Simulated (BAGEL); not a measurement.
# HF/def2-TZVPP (density fitting with qzvpp-jkfit) run of MgNH3 (SMILES [NH2][MgH])

What is the vertical ionisation energy of MgNH3 at HF/def2-TZVPP (density fitting with qzvpp-jkfit)? 

The results are computed with BAGEL 1.2.2.

2 further runs of the same task are left out: 2 set aside as unsound or not needed.

## Step 1: The system as given

MgNH3: 5 atoms, total charge 0, spin state singlet. As SMILES, `[NH2][MgH]`. The coordinates come from a PBE0-D4/def2-TZVP relaxation.

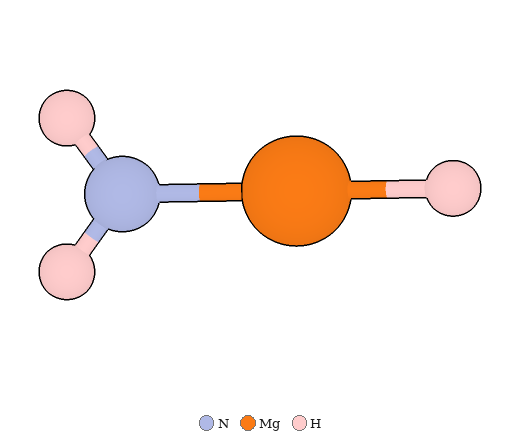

The structure, seen from a chosen angle (nitrogen light blue, magnesium orange, hydrogen pink).

## Step 2: The energy at HF/def2-TZVPP (density fitting with qzvpp-jkfit)

Input file job.json:

```json
{ "bagel": [

{
  "title": "molecule",
  "basis": "tzvpp",
  "df_basis": "qzvpp-jkfit",
  "angstrom": "true",
  "geometry": [
    { "atom": "N", "xyz": [   -0.186700,   -0.836100,    0.120700 ] },
    { "atom": "Mg", "xyz": [    0.247800,    0.979200,   -0.164300 ] },
    { "atom": "H", "xyz": [   -0.873300,   -1.376600,   -0.384500 ] },
    { "atom": "H", "xyz": [    0.223400,   -1.451800,    0.807300 ] },
    { "atom": "H", "xyz": [    0.638700,    2.611700,   -0.420500 ] }
  ]
},
{
  "title": "hf"
},
{
  "title": "print",
  "file": "orbitals.molden",
  "orbitals": "true"
}

]}
```

Launch:

```
$ BAGEL_NUM_THREADS=1 BAGEL job.json > job.out
```

The log of the run:

```text
* using 1 threads per process

  ===============================================================
  ===============================================================

  *** Geometry ***

  { "atom" : "N", "xyz" : [     -0.352812,     -1.580000,      0.228090 ] },
  { "atom" : "Mg", "xyz" : [      0.468274,      1.850420,     -0.310482 ] },
  { "atom" : "H", "xyz" : [     -1.650298,     -2.601397,     -0.726600 ] },
  { "atom" : "H", "xyz" : [      0.422165,     -2.743504,      1.525576 ] },
  { "atom" : "H", "xyz" : [      1.206968,      4.935398,     -0.794630 ] },

  Number of auxiliary basis functions:      243

  Since a DF basis is specified, we compute 2- and 3-index integrals:
    o Being stored without compression. Storage requirement is 0.021 GB

  Number of basis functions:      105
  Number of electrons      :       22

    * METHOD: MOLECULE                             0.08

  *** RHF ***

  === Nuclear Repulsion ===
    41.0791508422

      * DIIS with orbital gradients will be used.

  === RHF iteration (tzvpp) ===
      0       -255.61552158          0.02705005           0.02
      1       -255.73150582          0.01916643           0.02
      2       -255.82487681          0.00133159           0.02
      3       -255.82605850          0.00020521           0.02
      4       -255.82609316          0.00004372           0.03
      5       -255.82609458          0.00001349           0.03
      6       -255.82609473          0.00000456           0.02
      7       -255.82609475          0.00000069           0.02
      8       -255.82609475          0.00000028           0.02
      9       -255.82609475          0.00000008           0.02
     10       -255.82609475          0.00000002           0.02
     11       -255.82609475          0.00000000           0.02
    * SCF iteration converged.

    * Permanent dipole moment:
           (    0.070940,     0.296172,    -0.046346) a.u.

    * METHOD: HF                                   0.36

    * METHOD: PRINT                                0.02

  ===============================================================
```

Run time: 0.63 s. Hardware: 1 thread of Intel Xeon 6975P-C (Granite Rapids), shared host.

## Step 3: The doublet cation, same level

Input file input.json:

```json
{ "bagel": [

{
  "title": "molecule",
  "basis": "tzvpp",
  "df_basis": "qzvpp-jkfit",
  "angstrom": true,
  "geometry": [
    { "atom": "N", "xyz": [      -0.186700,      -0.836100,       0.120700 ] },
    { "atom": "Mg", "xyz": [       0.247800,       0.979200,      -0.164300 ] },
    { "atom": "H", "xyz": [      -0.873300,      -1.376600,      -0.384500 ] },
    { "atom": "H", "xyz": [       0.223400,      -1.451800,       0.807300 ] },
    { "atom": "H", "xyz": [       0.638700,       2.611700,      -0.420500 ] }
  ]
},

{ "title": "uhf", "charge": 1, "nopen": 1 },

{ "title": "print", "file": "orbitals.molden", "orbitals": true }

]}
```

Launch:

```
$ BAGEL_NUM_THREADS=1 BAGEL input.json > input.out
```

The log of the run:

```text
* using 1 threads per process

  ===============================================================
  ===============================================================

  *** Geometry ***

  { "atom" : "N", "xyz" : [     -0.352812,     -1.580000,      0.228090 ] },
  { "atom" : "Mg", "xyz" : [      0.468274,      1.850420,     -0.310482 ] },
  { "atom" : "H", "xyz" : [     -1.650298,     -2.601397,     -0.726600 ] },
  { "atom" : "H", "xyz" : [      0.422165,     -2.743504,      1.525576 ] },
  { "atom" : "H", "xyz" : [      1.206968,      4.935398,     -0.794630 ] },

  Number of auxiliary basis functions:      243

  Since a DF basis is specified, we compute 2- and 3-index integrals:
    o Being stored without compression. Storage requirement is 0.021 GB

  Number of basis functions:      105
  Number of electrons      :       22

    * METHOD: MOLECULE                             0.09

  *** Open-shell HF ***

  === Nuclear Repulsion ===
    41.0791508422

      * DIIS with orbital gradients will be used.

  === UHF iteration (tzvpp) ===
      0       -255.22837983          0.05128544           0.03
      1       -255.22855953          0.06306866           0.03
      2       -255.14724728          0.06646755           0.05
      3       -255.52270342          0.01697120           0.05
      4       -255.55489700          0.00345920           0.06
      5       -255.55818324          0.00042919           0.05
      6       -255.55857362          0.00011021           0.05
      7       -255.55870311          0.00003712           0.05
      8       -255.55878416          0.00001190           0.04
      9       -255.55883067          0.00000525           0.04
     10       -255.55886052          0.00000289           0.04
     11       -255.55888130          0.00000182           0.04
     12       -255.55889176          0.00000127           0.04
     13       -255.55889948          0.00000070           0.04
     14       -255.55889995          0.00000024           0.04
     15       -255.55889995          0.00000010           0.04
     16       -255.55889995          0.00000005           0.04
     17       -255.55889995          0.00000003           0.04
     18       -255.55889995          0.00000002           0.04
     19       -255.55889995          0.00000001           0.04
    * SCF iteration converged.

    * S^2 (UHF) is 0.7586

    * Permanent dipole moment:
           (    0.439832,     1.837357,    -0.288298) a.u.

    * METHOD: UHF                                  0.95

    * METHOD: PRINT                                0.02

  ===============================================================
```

Wall time 1.2 s (1 thread of Intel Xeon 6975P-C (Granite Rapids), shared host).

## Step 4: Outcome

At HF/def2-TZVPP (density fitting with qzvpp-jkfit):

```
                                          quantity          value
                       singlet MgNH3: total energy  -255.82609 Eh
                      singlet MgNH3: dipole moment         0.78 D
                        singlet MgNH3: HOMO energy       -9.61 eV
                        singlet MgNH3: LUMO energy        1.58 eV
                      singlet MgNH3: HOMO–LUMO gap       11.19 eV
                      doublet cation: total energy  -255.55890 Eh
                              doublet cation: ⟨S²⟩          0.759
vertical ionisation energy (to the doublet cation)       7.271 eV
```

Removing an electron at fixed nuclei costs 7.27 eV (702 kJ/mol). −ε(HOMO) before ionisation, 9.61 eV, is 2.34 eV above this ionisation energy.
